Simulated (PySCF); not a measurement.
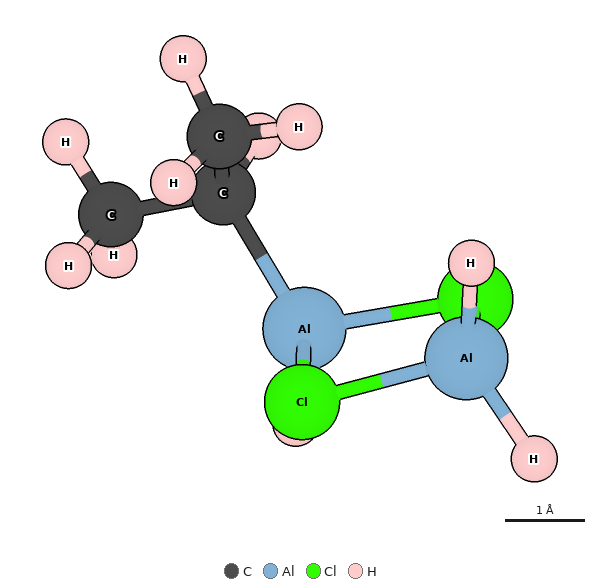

The structure as given in the input (ball-and-stick view, seen at a tilt). Sticks mark near contacts.

**NMR shielding calculation, with input and output: C$_{3}$H$_{10}$Al$_{2}$Cl$_{2}$**

- system: C$_{3}$H$_{10}$Al$_{2}$Cl$_{2}$
- method: GIAO PBE0/def2-SVPD NMR shielding, non-relativistic, gas phase (PySCF 2.14.0)

Some settings of this run were made unusual or wrong on purpose. The geometry comes from this level: GFN2-xTB.

## Log
```
final grid: 134616 points
cycle   1  E = -1528.7745276066  dE = -4.676e-02  |g| = 3.845e-01  |ddm| = 7.331e+00
cycle   2  E = -1528.8337826267  dE = -5.926e-02  |g| = 1.450e-01  |ddm| = 2.313e+00
cycle   3  E = -1528.8389923773  dE = -5.210e-03  |g| = 9.154e-02  |ddm| = 6.863e-01
cycle   4  E = -1528.8415941535  dE = -2.602e-03  |g| = 1.838e-02  |ddm| = 3.123e-01
cycle   5  E = -1528.8416996065  dE = -1.055e-04  |g| = 2.998e-03  |ddm| = 8.043e-02
cycle   6  E = -1528.8417020002  dE = -2.394e-06  |g| = 9.240e-04  |ddm| = 1.224e-02
cycle   7  E = -1528.8417022391  dE = -2.389e-07  |g| = 2.750e-04  |ddm| = 3.279e-03
cycle   8  E = -1528.8417022608  dE = -2.174e-08  |g| = 5.189e-05  |ddm| = 7.482e-04
cycle   9  E = -1528.8417022618  dE = -1.018e-09  |g| = 1.527e-05  |ddm| = 2.422e-04
cycle  10  E = -1528.8417022619  dE = -7.867e-11  |g| = 5.368e-06  |ddm| = 5.554e-05
converged SCF energy = -1528.8417022619

GIAO shielding tensors (ppm)
atom      isotropic    diamagn.    paramagn.     s11        s22        s33       span
  0 C      168.415     238.703     -70.288    162.386    165.118    177.741     15.355
  1 C      189.759     303.100    -113.341    184.349    190.096    194.832     10.483
  2 C      167.429     249.304     -81.875    162.685    164.870    174.732     12.048
  3 Al     479.640     812.026    -332.387    416.986    430.149    591.784    174.797
  4 Cl     966.148    1150.676    -184.528    906.071    972.511   1019.862    113.791
  5 Al     503.784     802.168    -298.384    467.634    470.638    573.080    105.446
  6 Cl     969.175    1150.033    -180.858    906.464    978.980   1022.081    115.617
  7 H       35.312      29.993       5.319     31.808     33.908     40.219      8.411
  8 H       35.025      29.191       5.834     30.831     33.206     41.038     10.207
  9 H       34.925      27.650       7.275     31.285     32.221     41.268      9.983
 10 H       36.023      50.906     -14.883     32.311     34.340     41.418      9.108
 11 H       35.362      37.573      -2.211     31.605     35.165     39.316      7.711
 12 H       34.924      40.159      -5.234     30.255     35.415     39.104      8.849
 13 H       34.935      33.458       1.477     31.307     32.289     41.209      9.901
 14 H       30.637      31.855      -1.218     26.681     27.763     37.469     10.788
 15 H       30.648      30.074       0.574     26.875     27.156     37.913     11.038
 16 H       30.914      32.011      -1.098     27.208     28.133     37.400     10.192
```

This output came from the following input.

## Input
```
{"job": {"kind": "nmr", "xc": "PBE0", "basis": "def2-SVPD", "pop": true, "scf": {"aux": "sto-3g", "max_cycle": 86}}, "charge": 0, "multiplicity": 1}
C     -2.048458    -1.192272     0.693882
C     -1.082720    -0.315237    -0.118618
C     -1.210706     1.161887     0.303005
Al     0.774992    -1.056432     0.069029
Cl     2.140912    -0.148528    -1.418423
Al     3.100157     1.027222     0.153338
Cl     1.903779     0.013341     1.660625
H     -1.821698    -1.127898     1.757559
H     -1.949263    -2.236754     0.397028
H     -3.086262    -0.891567     0.548734
H     -1.421490    -0.371263    -1.168441
H     -1.048636     1.269247     1.375649
H     -0.466792     1.774216    -0.213895
H     -2.200112     1.554996     0.069347
H      1.217196    -2.520070     0.220111
H      4.570401     0.581627     0.279561
H      2.621704     2.489514     0.031059
```

The first line tells a small driver script what to run in PySCF; the rest is the geometry in Å.

Launched with:
```bash
OMP_NUM_THREADS=1 python <driver script> task.json out
```

## What the run reported

```json
{"quantity": "outcome", "value": "converged"}
{"quantity": "total energy", "value": "−1528.841702 hartree"}
{"quantity": "HOMO", "value": "−7.99 eV"}
{"quantity": "LUMO", "value": "1.12 eV"}
{"quantity": "dipole moment", "value": "0.62 D"}
{"quantity": "isotropic shielding, C", "value": "167.4 to 189.8 ppm"}
{"quantity": "isotropic shielding, Al", "value": "479.6 to 503.8 ppm"}
{"quantity": "isotropic shielding, Cl", "value": "966.1 to 969.2 ppm"}
{"quantity": "isotropic shielding, H", "value": "30.6 to 36.0 ppm"}
{"quantity": "hardware", "value": "1 CPU thread, shared host"}
{"quantity": "wall time", "value": "73 s"}
{"quantity": "peak memory", "value": "0.99 GiB"}
```

## What went wrong

Some settings of this run were drawn to be unusual or wrong. It converged; results that depend on the unusual settings are not reference values.
